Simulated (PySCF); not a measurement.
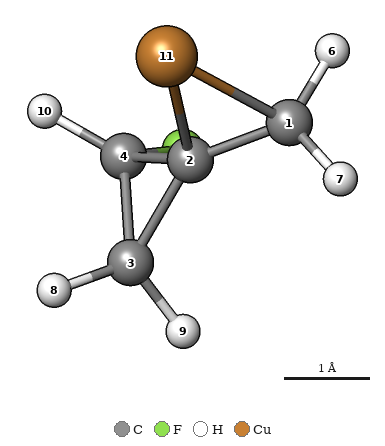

Figure 1. The starting structure (ball-and-stick view, seen at a tilt; atoms are numbered from 1 in the order of the input). Sticks mark near contacts. Bond lengths as drawn: C–C 1.37 to 1.52 Å, C–Cu 2.03 to 2.14 Å, C–F 1.35 Å and C–H 1.08 to 1.09 Å.

C₄H₅CuF (charge +1): geometry relaxation

The run: geometry relaxation of C₄H₅CuF, charge +1. Method and program: PBE0-D3(BJ)/def2-SVP geometry optimisation, gas phase (PySCF 2.14.0).

Input
```
{"job": {"xc": "PBE0", "basis": "def2-SVP", "d3": "d3bj", "grid": 1, "kind": "geom"}, "charge": 1, "multiplicity": 1}
C      1.731775     0.194610     0.176043
C      0.419750    -0.058749     0.459451
C     -0.848503    -0.479302    -0.155866
C     -0.826528     0.612117     0.895949
F     -0.973612     1.896524     0.518046
H      2.207296     1.087511     0.570754
H      2.195331    -0.256133    -0.695760
H     -1.335938    -1.405552     0.105684
H     -0.984777    -0.201761    -1.194288
H     -1.281534     0.446195     1.865398
Cu     1.771205    -1.161336     1.691723
```

The first line tells a small driver script what to run in PySCF; the rest is the geometry in Å.

Hardware: 1 CPU thread, shared host.

Launched with:
```bash
OMP_NUM_THREADS=1 python <driver script> task.json out
```

What the program printed
```
step   0  E = -1894.52630965  max force = 0.011397
step   1  E = -1894.52842941  max force = 0.003587
step   2  E = -1894.52844232  max force = 0.002490
step   3  E = -1894.52854907  max force = 0.000822
step   4  E = -1894.52853680  max force = 0.001109
step   5  E = -1894.52855692  max force = 0.000613
step   6  E = -1894.52856074  max force = 0.000453
step   7  E = -1894.52856662  max force = 0.000629
step   8  E = -1894.52856590  max force = 0.000072
optimisation converged
```

Trajectory as extended XYZ (Å, eV, eV/Å), 9 frames, from step=0 to step=8
```
11
Properties=species:S:1:pos:R:3:forces:R:3 step=0 energy=-51552.68674
C     1.7318    0.1946    0.1760   -0.3059   0.2252  -0.2639
C     0.4198   -0.0587    0.4595   -0.4413   0.0924   0.1646
C    -0.8485   -0.4793   -0.1559    0.2945   0.2517   0.3623
C    -0.8265    0.6121    0.8960    0.3913   0.5861  -0.4803
F    -0.9736    1.8965    0.5181    0.1242  -0.3658   0.0002
H     2.2073    1.0875    0.5707    0.2496   0.2930   0.3572
H     2.1953   -0.2561   -0.6958    0.2712  -0.3618  -0.2773
H    -1.3359   -1.4056    0.1057   -0.3264  -0.4909   0.2836
H    -0.9848   -0.2018   -1.1943    0.0354   0.1545  -0.4986
H    -1.2815    0.4462    1.8654   -0.1935  -0.3899   0.3713
Cu    1.7712   -1.1613    1.6917   -0.0992   0.0056  -0.0191
11
Properties=species:S:1:pos:R:3:forces:R:3 step=1 energy=-51552.74442
C     1.7330    0.2049    0.1419    0.0590   0.0817  -0.0297
C     0.4250   -0.0525    0.4588   -0.1777   0.0922  -0.0684
C    -0.8515   -0.4609   -0.1500   -0.0268  -0.0688  -0.0997
C    -0.7985    0.6428    0.8938    0.0474  -0.1844   0.1619
F    -0.9258    1.9187    0.5396   -0.0295   0.0904  -0.0145
H     2.2453    1.0667    0.5939    0.0112  -0.0496  -0.0383
H     2.2227   -0.3042   -0.7003    0.0000   0.0107   0.0416
H    -1.3768   -1.3745    0.1554    0.0058   0.0709   0.0009
H    -0.9692   -0.2004   -1.2102    0.0088  -0.0195   0.0342
H    -1.2662    0.4055    1.8611    0.0248   0.0666  -0.0915
Cu    1.6380   -1.1845    1.6657    0.0770  -0.0900   0.1036
11
Properties=species:S:1:pos:R:3:forces:R:3 step=2 energy=-51552.74477
C     1.7338    0.2027    0.1664    0.0777  -0.0482   0.0415
C     0.4165   -0.0382    0.4525    0.0636  -0.0916   0.0766
C    -0.8458   -0.4671   -0.1676   -0.0281  -0.0333  -0.0228
C    -0.8128    0.6500    0.8658   -0.0397  -0.0224   0.0230
F    -0.9505    1.9226    0.4938    0.0011   0.0214   0.0123
H     2.2488    1.0649    0.6145   -0.0237  -0.0266  -0.0317
H     2.2396   -0.3285   -0.6532   -0.0255   0.0308   0.0440
H    -1.3736   -1.3754    0.1486    0.0252   0.0470  -0.0178
H    -0.9508   -0.2233   -1.2331    0.0046  -0.0171   0.0338
H    -1.2942    0.4227    1.8264    0.0175   0.0290  -0.0308
Cu    1.6689   -1.1679    1.7309   -0.0728   0.1110  -0.1280
11
Properties=species:S:1:pos:R:3:forces:R:3 step=3 energy=-51552.74767
C     1.7390    0.1778    0.1834   -0.0063  -0.0142  -0.0106
C     0.4158   -0.0482    0.4616    0.0319  -0.0104   0.0052
C    -0.8466   -0.4603   -0.1716    0.0000   0.0052   0.0196
C    -0.8070    0.6666    0.8513    0.0098   0.0413  -0.0423
F    -0.9129    1.9387    0.4629    0.0035  -0.0363   0.0132
H     2.2583    1.0392    0.6241   -0.0027   0.0091   0.0079
H     2.2448   -0.3619   -0.6285   -0.0026  -0.0066   0.0092
H    -1.3915   -1.3555    0.1473   -0.0095   0.0058   0.0001
H    -0.9363   -0.2253   -1.2392    0.0077  -0.0067  -0.0049
H    -1.3035    0.4643    1.8076   -0.0196  -0.0026   0.0198
Cu    1.6167   -1.1717    1.7472   -0.0122   0.0153  -0.0172
11
Properties=species:S:1:pos:R:3:forces:R:3 step=4 energy=-51552.74734
C     1.7476    0.1582    0.2422   -0.0198  -0.0041  -0.0268
C     0.4130   -0.0470    0.4818    0.0006   0.0204  -0.0570
C    -0.8247   -0.4793   -0.1867    0.0016   0.0378   0.0169
C    -0.8197    0.6942    0.7833    0.0211  -0.0051  -0.0366
F    -0.8964    1.9451    0.3279    0.0021  -0.0128   0.0317
H     2.2606    1.0313    0.6660   -0.0036   0.0270   0.0073
H     2.2756   -0.4186   -0.5285    0.0115  -0.0196   0.0086
H    -1.3903   -1.3551    0.1477   -0.0201  -0.0077   0.0101
H    -0.8696   -0.2894   -1.2658    0.0167  -0.0139  -0.0133
H    -1.3590    0.5413    1.7252   -0.0262   0.0072   0.0249
Cu    1.5389   -1.1174    1.8539    0.0162  -0.0292   0.0342
11
Properties=species:S:1:pos:R:3:forces:R:3 step=5 energy=-51552.74789
C     1.7478    0.1530    0.2417   -0.0072   0.0110  -0.0028
C     0.4126   -0.0477    0.4799   -0.0108   0.0022  -0.0315
C    -0.8268   -0.4755   -0.1880   -0.0063   0.0177  -0.0007
C    -0.8175    0.6974    0.7822    0.0149  -0.0056   0.0116
F    -0.8893    1.9501    0.3326   -0.0013   0.0039   0.0039
H     2.2607    1.0268    0.6657   -0.0030   0.0069  -0.0025
H     2.2768   -0.4269   -0.5261    0.0070  -0.0128   0.0046
H    -1.3971   -1.3483    0.1474   -0.0094   0.0017   0.0033
H    -0.8688   -0.2883   -1.2679    0.0098  -0.0091  -0.0054
H    -1.3588    0.5452    1.7242   -0.0042  -0.0008   0.0001
Cu    1.5364   -1.1223    1.8553    0.0105  -0.0153   0.0194
11
Properties=species:S:1:pos:R:3:forces:R:3 step=6 energy=-51552.74799
C     1.7469    0.1587    0.2392    0.0071   0.0057   0.0114
C     0.4126   -0.0463    0.4776   -0.0123  -0.0169   0.0030
C    -0.8261   -0.4782   -0.1886   -0.0125  -0.0081  -0.0067
C    -0.8197    0.6933    0.7832    0.0001   0.0084   0.0233
F    -0.8990    1.9473    0.3393    0.0056   0.0132  -0.0115
H     2.2549    1.0368    0.6609   -0.0019  -0.0065  -0.0079
H     2.2792   -0.4230   -0.5254   -0.0009   0.0032   0.0047
H    -1.3957   -1.3517    0.1477    0.0057   0.0066  -0.0034
H    -0.8663   -0.2939   -1.2693    0.0007  -0.0016   0.0046
H    -1.3605    0.5359    1.7253    0.0128  -0.0083  -0.0128
Cu    1.5497   -1.1156    1.8570   -0.0043   0.0044  -0.0046
11
Properties=species:S:1:pos:R:3:forces:R:3 step=7 energy=-51552.74815
C     1.7462    0.1445    0.2403   -0.0030  -0.0212  -0.0148
C     0.4101   -0.0529    0.4772    0.0067   0.0245   0.0066
C    -0.8337   -0.4690   -0.1894    0.0055  -0.0044   0.0075
C    -0.8121    0.7022    0.7837    0.0111   0.0003  -0.0323
F    -0.8760    1.9575    0.3394    0.0032  -0.0125   0.0111
H     2.2584    1.0205    0.6599    0.0024   0.0074   0.0060
H     2.2767   -0.4413   -0.5223   -0.0026   0.0039  -0.0005
H    -1.4131   -1.3354    0.1467   -0.0044  -0.0028   0.0002
H    -0.8705   -0.2849   -1.2701   -0.0006   0.0024  -0.0014
H    -1.3536    0.5483    1.7248   -0.0116   0.0057   0.0133
Cu    1.5431   -1.1262    1.8570   -0.0067  -0.0034   0.0043
11
Properties=species:S:1:pos:R:3:forces:R:3 step=8 energy=-51552.74813
C     1.7465    0.1511    0.2397   -0.0005  -0.0015   0.0001
C     0.4113   -0.0499    0.4776    0.0001   0.0003  -0.0006
C    -0.8300   -0.4737   -0.1890   -0.0001   0.0006   0.0000
C    -0.8155    0.6979    0.7834    0.0010   0.0005   0.0013
F    -0.8866    1.9527    0.3398    0.0033   0.0025  -0.0025
H     2.2567    1.0284    0.6598   -0.0001   0.0001  -0.0003
H     2.2777   -0.4325   -0.5240    0.0001  -0.0008  -0.0006
H    -1.4051   -1.3432    0.1470   -0.0006  -0.0002   0.0002
H    -0.8680   -0.2894   -1.2696    0.0002   0.0001   0.0002
H    -1.3568    0.5419    1.7249    0.0003   0.0006  -0.0004
Cu    1.5457   -1.1201    1.8574   -0.0037  -0.0022   0.0026
```

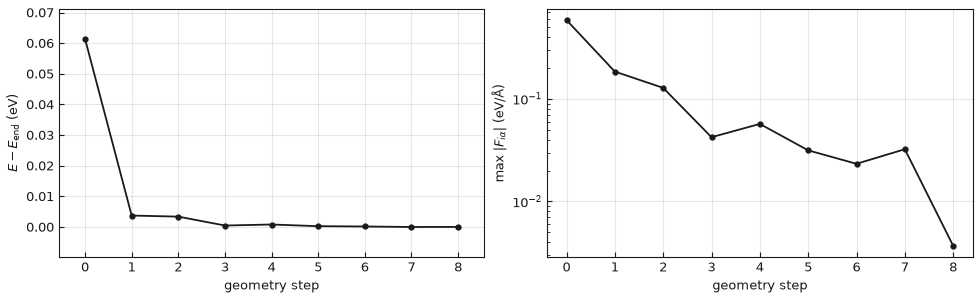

Figure 2. Progress of the relaxation, step by step (steps are counted from 0).

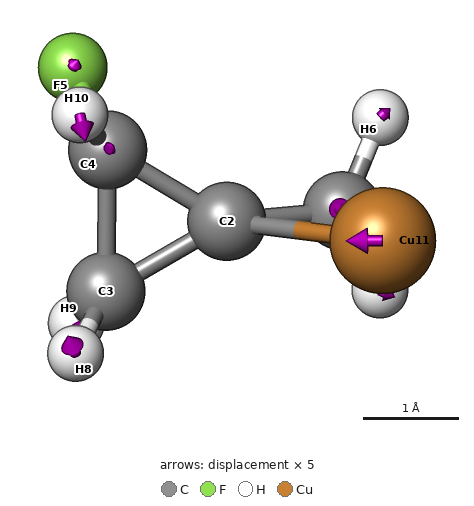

Figure 3. The starting structure with the displacements as pink arrows, magnified 5 times (ball-and-stick view, seen at a tilt). The two geometries are laid on each other by the best rigid fit. Cu11 moves most after the best rigid fit: 0.079 Å. Largest moves by element: Cu 0.079 Å, H 0.063 Å, C 0.053 Å, F 0.026 Å. Among the contacts that change: C2–Cu11 2.136 → 2.082 Å, C1–Cu11 2.034 → 2.067 Å, C3–H8 1.079 → 1.095 Å, C4–F5 1.347 → 1.333 Å. Among the angles that change: C3–C4–H10 120.3° → 115.7°, C2–C1–Cu11 75.0° → 71.3°, C1–C2–Cu11 66.9° → 70.1°. After 8 geometry steps the energy has fallen by 0.061 eV. Largest force component: 0.59 eV/Å at the start, 0.0037 eV/Å at the end. (Atoms are counted from 1 in the order of the input.)

Summary

```tsv
quantity	value
outcome	converged
total energy	−1894.528566 hartree
point group	C1
wall time	1.8 min
peak memory	0.63 GiB
```

Hardware used: one thread of Arm Neoverse N1. The machine was shared with other jobs.
